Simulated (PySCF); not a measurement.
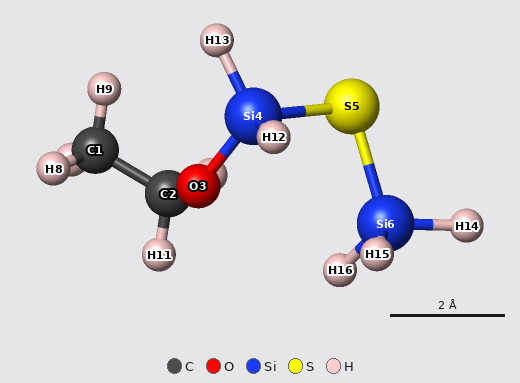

Fig. 1: The structure as given in the input (ball-and-stick view, seen at an oblique angle; atoms are numbered from 1 in the order of the input). Bond lengths as drawn: C–C 1.51 Å, C–H 1.10 to 1.11 Å, C–O 1.41 Å, H–Si 1.48 to 1.49 Å, O–Si 1.66 Å and S–Si 2.15 to 2.16 Å.

**Two runs on C2H10OSSi2**

System: C2H10OSSi2.
Method of the first run: GIAO PBE0/STO-3G NMR shielding, non-relativistic, gas phase (PySCF 2.14.0).

The geometry comes from this level: PBE0-D3(BJ)/def2-SVP. Text and figures count atoms from 1; the logs count them from 0 in places.

## The input, the first run
```
{"job": {"kind": "nmr", "xc": "PBE0", "basis": "STO-3G", "pop": true}, "charge": 0, "multiplicity": 1}
C     -2.483792     0.529920     0.534510
C     -1.214988    -0.263294     0.310983
O     -0.206448     0.081714     1.238477
Si     0.864426     1.338506     1.085208
S      1.941603     1.179442    -0.768399
Si     2.566253    -0.873297    -0.556354
H     -3.271330     0.201348    -0.160717
H     -2.849222     0.392131     1.563044
H     -2.316793     1.606034     0.371508
H     -0.847044    -0.121740    -0.722726
H     -1.409584    -1.340691     0.437550
H      1.765820     1.218789     2.258978
H      0.213888     2.679962     1.028593
H      3.708929    -1.064327    -1.493609
H      3.001646    -1.138179     0.846646
H      1.467123    -1.814768    -0.919537
```

The first line tells a small driver script what to run in PySCF; the rest is the geometry in Å.

Hardware: 1 CPU thread, shared host.

## Output (the first run)
```
coarse grid: 14336 points
cycle   1  E = -1120.9579347389  dE = -8.309e-02  |g| = 5.874e-01  |ddm| = 4.608e+00
cycle   2  E = -1120.9362886416  dE =  2.165e-02  |g| = 7.075e-01  |ddm| = 2.040e+00
cycle   3  E = -1121.0918533561  dE = -1.556e-01  |g| = 7.427e-02  |ddm| = 1.075e+00
cycle   4  E = -1121.0938684163  dE = -2.015e-03  |g| = 2.520e-02  |ddm| = 1.884e-01
cycle   5  E = -1121.0941238688  dE = -2.555e-04  |g| = 1.673e-03  |ddm| = 4.917e-02
cycle   6  E = -1121.0941249624  dE = -1.094e-06  |g| = 5.207e-04  |ddm| = 3.754e-03
final grid: 122944 points
cycle   7  E = -1121.0462205205  dE = -4.788e-06  |g| = 3.940e-03  |ddm| = 1.293e-02
cycle   8  E = -1121.0462210671  dE = -5.466e-07  |g| = 3.766e-03  |ddm| = 1.029e-02
cycle   9  E = -1121.0462253253  dE = -4.258e-06  |g| = 3.358e-04  |ddm| = 5.143e-03
cycle  10  E = -1121.0462253683  dE = -4.301e-08  |g| = 2.648e-05  |ddm| = 6.223e-04
cycle  11  E = -1121.0462253686  dE = -2.619e-10  |g| = 9.572e-06  |ddm| = 6.620e-05
converged SCF energy = -1121.0462253686

GIAO shielding tensors (ppm)
atom      isotropic    diamagn.    paramagn.     s11        s22        s33       span
  0 C      217.434     243.950     -26.516    209.942    213.391    228.969     19.027
  1 C      182.446     250.094     -67.649    156.233    170.699    220.405     64.173
  2 O      413.483     379.784      33.699    304.695    441.636    494.119    189.424
  3 Si     525.905     871.092    -345.187    433.289    538.929    605.496    172.207
  4 S     1033.500    1047.500     -14.000    996.188   1045.267   1059.045     62.856
  5 Si     564.087     870.403    -306.316    522.617    537.635    632.009    109.392
  6 H       31.962      29.391       2.571     26.762     28.459     40.667     13.906
  7 H       31.838      29.291       2.547     26.611     28.908     39.994     13.383
  8 H       32.052      31.200       0.852     26.320     31.542     38.296     11.976
  9 H       31.317      36.333      -5.016     25.413     32.654     35.882     10.469
 10 H       30.623      33.138      -2.515     25.030     29.473     37.367     12.337
 11 H       30.036      32.071      -2.035     25.961     27.027     37.122     11.161
 12 H       30.097      32.358      -2.262     25.382     27.749     37.158     11.776
 13 H       30.723      29.539       1.184     26.414     27.535     38.219     11.805
 14 H       30.847      31.978      -1.131     26.607     29.124     36.810     10.203
 15 H       30.864      33.905      -3.041     26.040     30.197     36.354     10.314
```

The input of the second run differs as follows (lines with − go, lines with + come):
```diff
-"basis": "STO-3G"
+"basis": "def2-TZVP"
```

How does the second run compare with the first run?

The total energy of the second run is 8281.0 kcal/mol lower, which measures the change of settings and not a stability. The HOMO goes from −3.47 to −7.55 eV. The LUMO goes from 5.91 to 0.01 eV. The dipole moment goes from 0.64 to 1.20 D. Of all shieldings, the largest change is that of S5, by −267.8 ppm. The SCF takes 13 iterations against 11. The basis functions go from 52 to 264.

## Output (the second run)
```
coarse grid: 14336 points
cycle   1  E = -1134.1553209563  dE =  2.837e-01  |g| = 6.954e-01  |ddm| = 2.849e+00
cycle   2  E = -1134.0036735747  dE =  1.516e-01  |g| = 1.135e+00  |ddm| = 1.195e+00
cycle   3  E = -1134.2433763756  dE = -2.397e-01  |g| = 1.290e-01  |ddm| = 8.355e-01
cycle   4  E = -1134.2464536412  dE = -3.077e-03  |g| = 5.035e-02  |ddm| = 1.223e-01
cycle   5  E = -1134.2470710127  dE = -6.174e-04  |g| = 7.342e-03  |ddm| = 4.318e-02
cycle   6  E = -1134.2470819817  dE = -1.097e-05  |g| = 2.618e-03  |ddm| = 7.160e-03
cycle   7  E = -1134.2470839798  dE = -1.998e-06  |g| = 4.505e-04  |ddm| = 2.240e-03
final grid: 122944 points
cycle   8  E = -1134.2427709060  dE = -4.616e-05  |g| = 9.419e-03  |ddm| = 4.152e-02
cycle   9  E = -1134.2427586534  dE =  1.225e-05  |g| = 1.219e-02  |ddm| = 1.236e-02
cycle  10  E = -1134.2427868989  dE = -2.825e-05  |g| = 1.575e-03  |ddm| = 7.122e-03
cycle  11  E = -1134.2427873056  dE = -4.067e-07  |g| = 3.648e-04  |ddm| = 1.175e-03
cycle  12  E = -1134.2427873403  dE = -3.473e-08  |g| = 5.523e-05  |ddm| = 3.395e-04
cycle  13  E = -1134.2427873410  dE = -7.028e-10  |g| = 2.240e-05  |ddm| = 5.967e-05
converged SCF energy = -1134.2427873410

GIAO shielding tensors (ppm)
atom      isotropic    diamagn.    paramagn.     s11        s22        s33       span
  0 C      168.653     244.161     -75.507    152.029    167.866    186.065     34.037
  1 C      126.974     245.993    -119.020     93.509    118.678    168.734     75.225
  2 O      267.379     386.719    -119.340    224.151    262.010    315.974     91.823
  3 Si     349.113     880.205    -531.092    298.856    352.027    396.455     97.599
  4 S      765.733    1057.787    -292.054    652.165    792.831    852.205    200.040
  5 Si     385.419     881.024    -495.605    345.895    371.974    438.389     92.493
  6 H       30.524      29.009       1.515     26.753     27.619     37.200     10.447
  7 H       30.275      28.822       1.453     26.874     28.167     35.785      8.911
  8 H       30.245      29.955       0.290     26.132     30.004     34.599      8.467
  9 H       27.375      34.015      -6.640     22.058     29.448     30.618      8.560
 10 H       27.844      31.911      -4.066     22.809     27.975     32.750      9.941
 11 H       25.931      29.649      -3.717     21.921     24.421     31.452      9.532
 12 H       25.623      29.939      -4.317     21.667     24.409     30.792      9.125
 13 H       26.525      28.108      -1.582     22.977     24.171     32.428      9.451
 14 H       26.460      29.325      -2.865     23.396     24.323     31.662      8.266
 15 H       26.619      30.939      -4.320     22.549     25.711     31.598      9.049
```

## The two runs side by side

```tsv
quantity	the first run	the second run
outcome	converged	converged
total energy (hartree)	−1121.046225	−1134.242787
HOMO (eV)	−3.47	−7.55
LUMO (eV)	5.91	0.01
dipole moment (D)	0.64	1.20
shielding of C1 (ppm)	217.4	168.7
shielding of C2 (ppm)	182.4	127.0
shielding of O3 (ppm)	413.5	267.4
shielding of Si4 (ppm)	525.9	349.1
shielding of S5 (ppm)	1033.5	765.7
shielding of Si6 (ppm)	564.1	385.4
shielding of H13 (ppm)	30.1	25.6
SCF iterations	11	13
basis functions	52	264
wall time (shared host)	4.1 s	42 s
```
